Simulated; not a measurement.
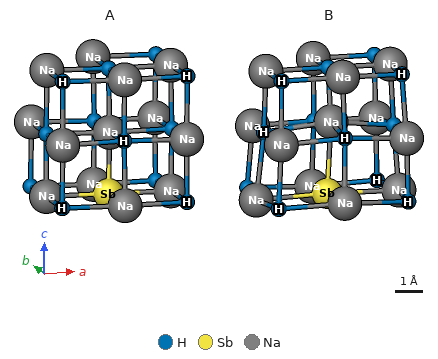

Two geometries of a defect cell of composition H₃₀Sb₂Na₃₂, drawn at one scale. One is the start of a relaxation, the other its converged end. The picture is a ball-and-stick view of the atoms within 4.2 Å of the atom that moves most (axes of the cell of the calculation (origin shifted)), seen slightly off an axis.

Level of theory: DFT, PBEsol, PAW, plane waves. (plane-wave cutoff 420 eV; k-point mesh 1 × 1 × 1; mesh shifted by (0.25, 0.25, 0.25); collinear spin; atoms relaxed in a fixed cell; force threshold 0.03 eV/Å; at most 80 steps)

### Which of the two is the end point?

Structure B is the relaxed one. A Na atom moves most: 0.44 Å roughly along [0 −1 3]. Largest moves by element: Na 0.44 Å, H 0.26 Å, Sb 0.04 Å. The cell stays as it was. Near-neighbour distances that change, for instance: Na–Na 3.318 → 3.829 Å, Na–Sb 2.324 → 2.749 Å, H–Na 2.416 → 2.043 Å, Na–Sb 2.386 → 2.751 Å. Among the angles between lasting bonds that change: H–Na–H 88.7° → 99.3°, H–Na–H 90.1° → 97.7°, H–Na–Sb 177.7° → 170.3°. After 7 geometry steps the energy has fallen by 7.030 eV per cell of the calculation. Largest force component: 4.1 eV/Å at the start, 0.014 eV/Å at the end. The run may lie on a higher electronic state than the lowest, so the end point isn't shown to be the ground-state structure. The run took 8.1 s on 1 × NVIDIA GB200 with 8 threads of Arm Neoverse-V2, peak memory 1.9 GiB.
